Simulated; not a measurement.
**BFGe2H4 (SMILES F[BH][Ge][GeH3]): density, localisation and related maps**

Input

```
crystal:
  periodic: [false, false, false]
  atoms:
    - {symbol: B, position_ang: [-0.309955, -1.193560, 0.689368]}
    - {symbol: F, position_ang: [-1.199494, -0.790539, -0.218571]}
    - {symbol: Ge, position_ang: [0.703492, 0.100636, 1.994399]}
    - {symbol: Ge, position_ang: [2.369739, 0.273012, 0.096827]}
    - {symbol: H, position_ang: [-0.091820, -2.379723, 0.751851]}
    - {symbol: H, position_ang: [1.953160, 1.579143, -0.639401]}
    - {symbol: H, position_ang: [3.825251, 0.468601, 0.594171]}
    - {symbol: H, position_ang: [2.400262, -0.851527, -0.973562]}
basis:
  gaussian: {orbitals: def2-TZVPD}
hamiltonian: {xc: {name: PBE0}}
output: {forces: true, orbitals: {seedname: orbitals}}
```

Run with:

```sh
dft run input.yaml --threads 2 --pin off --max-ram 4350MiB --events-out events.jsonl --progress --plain --runs-dir runs
```

Geometry: B3LYP/6-31G*.

All numbers below come from an electronic-structure code, isolated molecule in a Gaussian basis; Kohn-Sham density functional theory, functional PBE0.

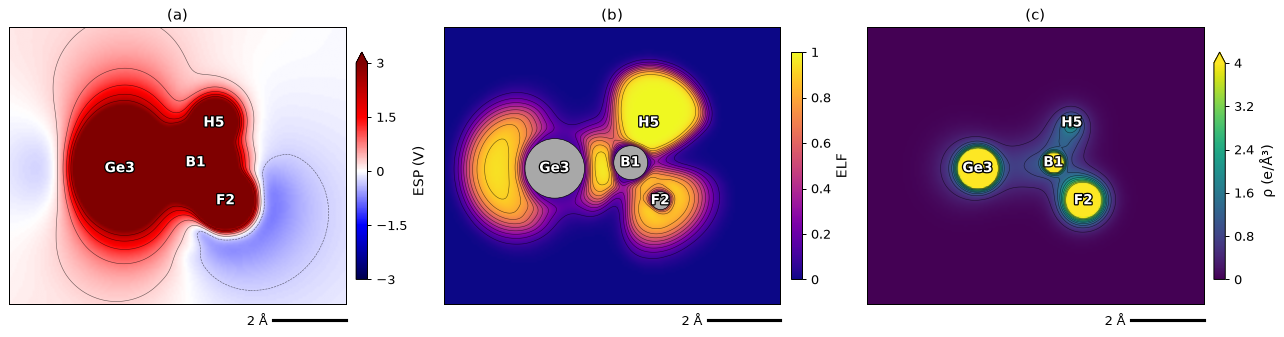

Figure 1. (a) electrostatic potential; (b) electron localisation function; (c) total electron density on the plane of atoms F2, B1 and H5. Grey discs cover the atomic cores in the ELF map.

Q: What does the map show?

A: Atoms in the plane: B, F, Ge and H. B–F (1.33 Å): ρ at the midpoint is about 2.1 e/Å³; the ELF peaks at about 0.85 between the atoms: a polar covalent bond. Ge–B (2.10 Å): ρ at the midpoint is about 0.74 e/Å³; the ELF peaks at about 0.95 in the valence shell of B, 0.8 Å from its nucleus, and is about 0.85 at the midpoint. B–H (1.21 Å): ρ is about 1.3 e/Å³ halfway; the ELF climbs to about 1 towards the hydrogen, as it does in any bond to H: a covalent bond by its length. The ELF also peaks beside F2, away from the bonds: lone-pair regions. In this plane, outside the dense part of the molecule, the potential is most negative (−0.8 V) near F2.

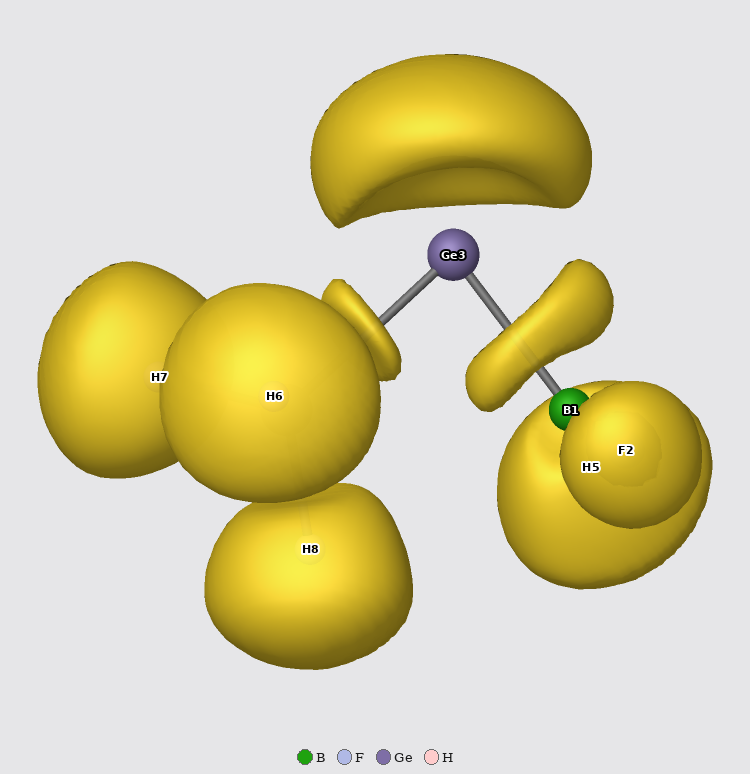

Figure 2. Isosurface of the electron localisation function at 0.75 (yellow), seen at a tilt. Only the valence region is drawn (cores and ρ < 0.01 e/Å³ removed).

Q: Describe the localisation domains.

A: At this value the surface marks out one region between bonded B–Ge atoms (shared pairs), one region between bonded Ge–Ge atoms (shared pairs), four regions around hydrogen nuclei, one region on F in which the atom's valence shell and bonds are merged and one lobe on Ge, pointing away from the bonds (lone pairs).

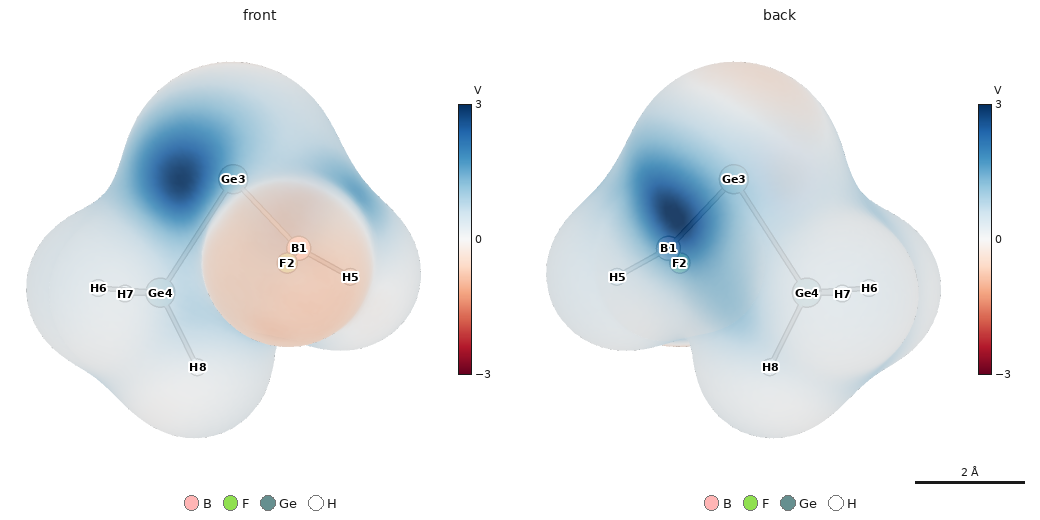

Figure 3. The molecular electrostatic potential painted on the density surface at 0.002 e/bohr³, seen from the front and from behind; the colour scale runs from red (negative) to blue (positive).

Q: Which sites attract a positive test charge, and which a negative one?

A: A positive charge is drawn to the negative regions and a negative charge to the positive ones. The most negative region (about −0.7 V, or −16 kcal/mol for a unit charge) lies over F2, the most positive (about +2.9 V, or +67 kcal/mol for a unit charge) over Ge3.

Q: How polar is the molecule by this calculation?

A: Its dipole moment is 0.96 D.

Run time: the run behind this (8 atoms in its input) took 5.4 s of wall time on 2 threads of Intel Xeon 6975P-C (Granite Rapids). The host was shared with other jobs. The program was a development build.
